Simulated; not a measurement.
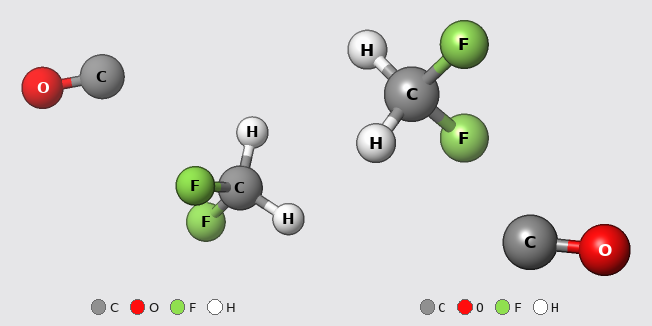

The picture comes from a calculation with the program.

Two views of one molecule.

What does the picture show?

The species is C2H2F2O. SMILES: `FCF.[C-]#[O+]`. Judged by distances it falls into 2 fragments: CO, CH2F2. It has no ring. Among its groups: C–F bond. The point group is Cs. Coordination: 1 C tetrahedral.

Timing: the PBE0-D4/def2-TZVP relaxation behind this (7 atoms in its input) needed 64 s (wall time) on 4 threads of Arm Neoverse V1. The host was shared, and the program was a development build.
